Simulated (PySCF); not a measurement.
## Electronic structure of C5H10N2Si2 (SMILES [SiH3]N[SiH2]c1ccccn1) in real space

Input file:

```
{"job": {"kind": "nmr", "xc": "PBE0", "basis": "pcSseg-1"}, "charge": 0, "multiplicity": 1}
Si     3.609599    -0.812683    -0.983606
N      1.939273    -0.436325    -0.740656
Si     1.212953     0.809792     0.197125
C     -0.633148     0.403622     0.188788
C     -1.590950     1.258519     0.723930
C     -2.924676     0.890693     0.702116
C     -3.266219    -0.330647     0.142166
C     -2.246204    -1.116817    -0.371274
N     -0.973940    -0.764628    -0.350123
H      3.683400    -1.590650    -2.220713
H      4.157331    -1.591560     0.134796
H      4.320696     0.460548    -1.083912
H      1.275415    -1.135576    -1.042394
H      1.701869     0.839414     1.583660
H      1.440198     2.126290    -0.413651
H     -1.279982     2.200660     1.149696
H     -3.685536     1.540998     1.111274
H     -4.292364    -0.663373     0.103178
H     -2.457518    -2.079028    -0.822699
```

Run with:

```sh
OMP_NUM_THREADS=1 python probes_run.py task.json out
```

Geometry: GFN2-xTB.

All numbers below come from PBE0/pcSseg-1, SCF density, gas phase, non-relativistic (PySCF 2.14.0).

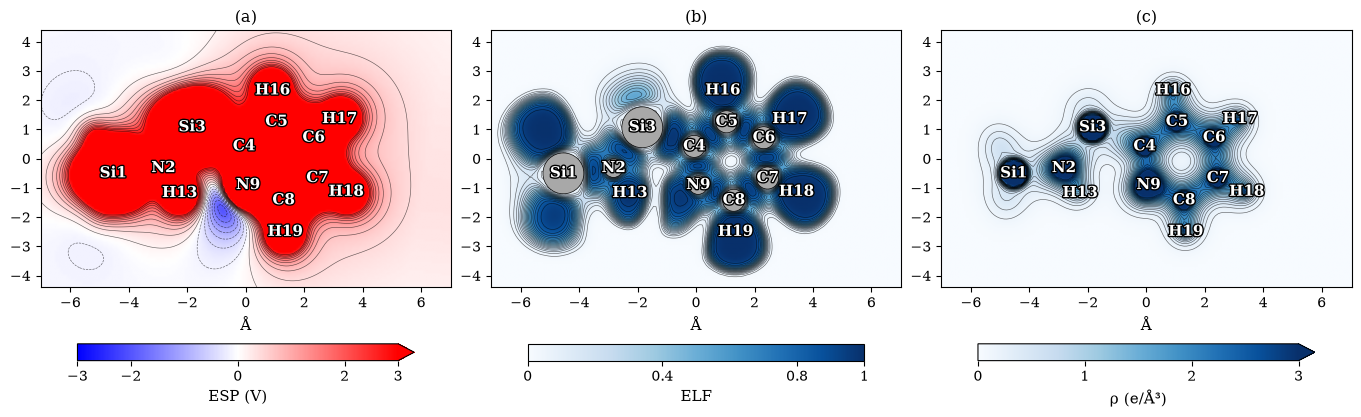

Figure 1. (a) molecular electrostatic potential; (b) ELF; (c) total electron density on the plane of atoms C4, C5 and C6. Grey discs cover the atomic cores in the ELF map.

### Describe what can be read from this map.

- The section cuts through Si, N, C and H sites.
- C–N (1.32 Å): ρ is about 2.5 e/Å³ halfway; the ELF peaks at about 0.90 between the atoms; localised, covalent bonding.
- C–C (1.38 Å): the density is about 2.1 e/Å³ at the midpoint; the ELF peaks at about 0.95 between the atoms; localised, covalent bonding.
- Si–N (1.72 Å): the density is about 1.1 e/Å³ at the midpoint; the ELF peaks at about 0.90 between the atoms: a shared but strongly polarised pair.
- C–Si (1.89 Å): ρ is about 0.95 e/Å³ halfway; the ELF peaks at about 1 between the atoms: localised, covalent bonding.
- N–H (1.01 Å): ρ is about 2.8 e/Å³ halfway; the ELF climbs to about 1 towards the hydrogen, as it does in any bond to H; a covalent bond by its length.
- The ELF also peaks beside N9, away from the bonds: lone-pair regions.
- In this plane, outside the dense part of the molecule, the potential is most negative (−2.0 V) near N9.

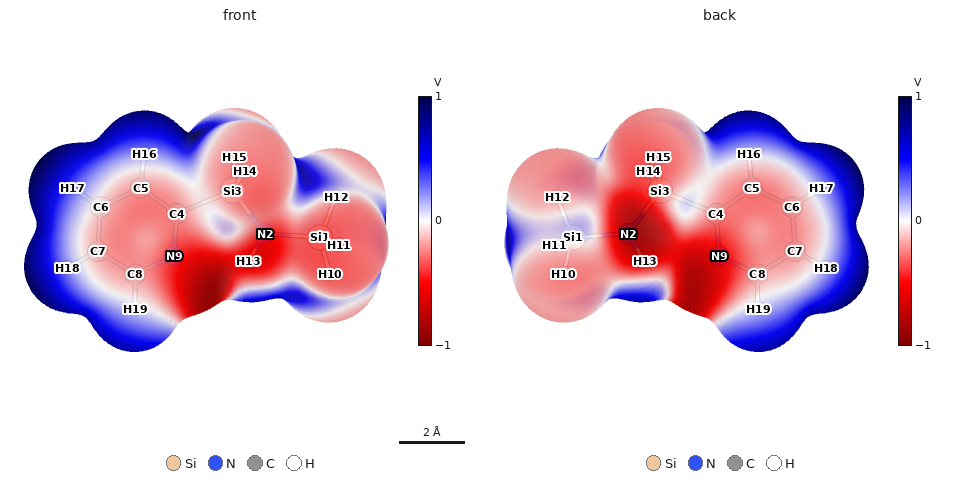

Figure 2. The molecular electrostatic potential painted on the density surface at 0.001 e/bohr³, seen from the front and from behind; the colour scale runs from red (negative) to blue (positive).

### Which sites attract a positive test charge, and which a negative one?

A positive charge is drawn to the negative regions and a negative charge to the positive ones. The most negative region (about −0.9 V) lies over N2 and N9, the most positive (about +1.0 V) over Si3, H17 and H18.

### What dipole moment does the calculation give?

Its dipole moment is 2.76 D.

Time and hardware: the PBE0/pcSseg-1 NMR shielding run behind this (19 atoms in its input) took 61 s of wall time on one thread of Arm Neoverse V1, with a peak memory of 1 GiB. The host was shared with other jobs.
